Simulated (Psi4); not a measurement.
# C3HP (SMILES C#CC#P) at M06-2X/6-31G(d) (spherical functions, sweep point 4)

Aim: the vertical ionisation energy of C3HP at M06-2X/6-31G* (spherical functions, sweep point 4), from 2 runs. 

Program for the calculation: Psi4 1.11.

### Step 1. The structure to begin with

C3HP: 5 atoms, total charge 0, spin state singlet. As SMILES, `C#CC#P`. The coordinates come from a GFN2-xTB relaxation.

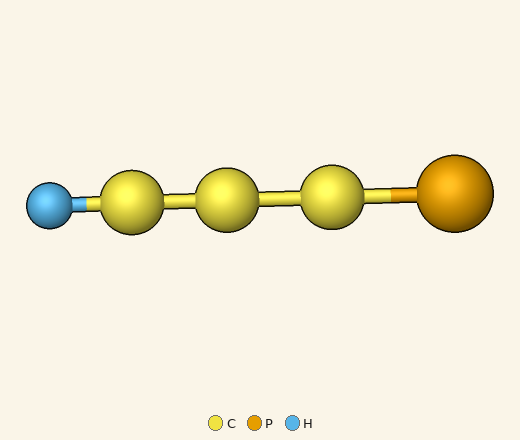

Viewed from a chosen angle; carbon yellow, phosphorus amber, hydrogen blue.

### Step 2. A single-point energy at M06-2X/6-31G(d) (spherical functions, sweep point 4)

File c3hp.inp:

```
memory 1.6 GB

molecule molecule1 {
  0 1
  C      0.33642794     2.07238705    -1.50318265
  C      0.04013778     0.23457170    -0.16899821
  C     -0.29251071    -1.79278317     1.31109199
  P     -0.67096616    -4.15970294     3.04259134
  H      0.58693004     3.64554626    -2.68148358
  units bohr
  symmetry c1
}

set basis 6-31G*
set puream true
set scf_type pk
set dft_radial_points 99
set dft_spherical_points 590

energy('m06-2x')
```

Launch:

```
$ psi4 -i c3hp.inp -o c3hp.out -n 1
```

c3hp.out, cut to the lines that bear on the results:

```text
[...]
  Running in c1 symmetry.
[...]
  Nuclear repulsion =  102.654797569829100
[...]
  Multiplicity = 1
[...]
  Nalpha       = 17
  Nbeta        = 17
[...]
    Number of basis functions: 62
[...]
   @RKS iter   1:  -455.88003981862641   -5.21545e-01   8.65465e-03 DIIS/ADIIS
[...]
   @RKS iter   9:  -456.05972519643410   -1.10527e-07   2.84870e-07 DIIS
[...]
    Orbital Energies [Eh]
    ---------------------
    Doubly Occupied:
       1A    -78.043139     2A    -10.593350     3A    -10.574963
       4A    -10.572520     5A     -6.866015     6A     -4.977363
       7A     -4.977362     8A     -4.976336     9A     -0.898772
      10A     -0.806104    11A     -0.690118    12A     -0.603627
      13A     -0.423174    14A     -0.418485    15A     -0.418484
      16A     -0.301510    17A     -0.301508
[...]
  @RKS Final Energy:  -456.05972519643410
   => Energetics <=
    Nuclear Repulsion Energy =            102.6547975698290998
    One-Electron Energy =                -829.0478001006464410
    Two-Electron Energy =                 289.2987640121556296
    DFT Exchange-Correlation Energy =     -18.9654866777724500
    Empirical Dispersion Energy =           0.0000000000000000
    VV10 Nonlocal Energy =                  0.0000000000000000
    Total Energy =                       -456.0597251964341012
[...]
 Multipole Moments:
 ------------------------------------------------------------------------------------
     Multipole            Electronic (a.u.)      Nuclear  (a.u.)        Total (a.u.)
 ------------------------------------------------------------------------------------
 L = 1.  Multiply by 2.5417464519 to convert [e a0] to [Debye]
 Dipole X            :         -0.5617830            0.6204471            0.0586641
 Dipole Y            :         -3.4876379            3.8499056            0.3622676
 Dipole Z            :          2.5531916           -2.8234402           -0.2702486
 Magnitude           :                                                    0.4557561
[...]
```

It took 10 s on 1 thread of Intel Xeon Platinum 8375C at 2.90GHz (Ice Lake), shared host; peak memory 1.3 GiB.

### Step 3. The doublet cation, same level

File input.in:

```
memory 1600 mb

molecule {
  1 2
  C      0.33642794     2.07238705    -1.50318265
  C      0.04013778     0.23457170    -0.16899821
  C     -0.29251071    -1.79278317     1.31109199
  P     -0.67096616    -4.15970294     3.04259134
  H      0.58693004     3.64554626    -2.68148358
  units au
  symmetry c1
}

set basis 6-31G*
set reference uks
set puream true
set scf_type pk
set dft_radial_points 99
set dft_spherical_points 590
set maxiter 150

e_tot, wfn = energy("m06-2x", return_wfn=True)
```

Launch:

```
$ psi4 input.in input.out -n 1
```

input.out, cut to the lines that bear on the results:

```text
[...]
  Running in c1 symmetry.
[...]
  Nuclear repulsion =  102.654797569829100
[...]
  Multiplicity = 2
[...]
  Nalpha       = 17
  Nbeta        = 16
[...]
    Number of basis functions: 62
[...]
   @UKS iter   1:  -455.62061267860156   -2.62118e-01   5.88863e-03 DIIS/ADIIS
[...]
   @UKS iter  12:  -455.70986341643612   -2.32479e-08   3.94853e-07 DIIS
[...]
   @S^2 Observed:                7.787479648E-01
[...]
    Orbital Energies [Eh]
    ---------------------
    Alpha Occupied:
       1A    -78.325365     2A    -10.847096     3A    -10.843837
       4A    -10.824662     5A     -7.143266     6A     -5.259917
       7A     -5.252510     8A     -5.252221     9A     -1.154456
      10A     -1.071635    11A     -0.943211    12A     -0.843868
      13A     -0.672322    14A     -0.671895    15A     -0.662217
      16A     -0.565828    17A     -0.551017
    Alpha Virtual:
      18A     -0.288603    19A     -0.276471    20A     -0.086676
      21A     -0.079965    22A     -0.077654    23A     -0.025474
      24A      0.020645    25A      0.131547    26A      0.145799
[...]
  @UKS Final Energy:  -455.70986341643612
   => Energetics <=
    Nuclear Repulsion Energy =            102.6547975698290998
    One-Electron Energy =                -820.2969879706261054
    Two-Electron Energy =                 280.7348382710252963
    DFT Exchange-Correlation Energy =     -18.8025112866643482
    Empirical Dispersion Energy =           0.0000000000000000
    VV10 Nonlocal Energy =                  0.0000000000000000
    Total Energy =                       -455.7098634164361215
[...]
 Multipole Moments:
 ------------------------------------------------------------------------------------
     Multipole            Electronic (a.u.)      Nuclear  (a.u.)        Total (a.u.)
 ------------------------------------------------------------------------------------
 L = 1.  Multiply by 2.5417464519 to convert [e a0] to [Debye]
 Dipole X            :         -0.5224099            0.6204471            0.0980372
 Dipole Y            :         -3.2447545            3.8499056            0.6051510
 Dipole Z            :          2.3759865           -2.8234402           -0.4474537
 Magnitude           :                                                    0.7589689
[...]
```

Wall time 17 s (1 thread of Intel Xeon Platinum 8375C at 2.90GHz (Ice Lake), shared host); peak memory 1.3 GiB.

### Step 4. What came out

Level: M06-2X/6-31G* (spherical functions, sweep point 4).

| quantity | value |
| --- | --- |
| singlet C3HP: total energy | -456.05973 Eh |
| singlet C3HP: dipole moment | 1.16 D |
| singlet C3HP: HOMO energy | -8.20 eV |
| singlet C3HP: LUMO energy | -1.15 eV |
| singlet C3HP: HOMO–LUMO gap | 7.05 eV |
| doublet cation: total energy | -455.70986 Eh |
| doublet cation: HOMO energy (highest over α and β) | -14.61 eV |
| doublet cation: LUMO energy (lowest over α and β) | -10.67 eV |
| doublet cation: ⟨S²⟩ | 0.779 |
| vertical ionisation energy (to the doublet cation) | 9.520 eV |

Removing an electron at fixed nuclei costs 9.52 eV (919 kJ/mol). −ε(HOMO) before ionisation, 8.20 eV, is 1.32 eV below this ionisation energy.
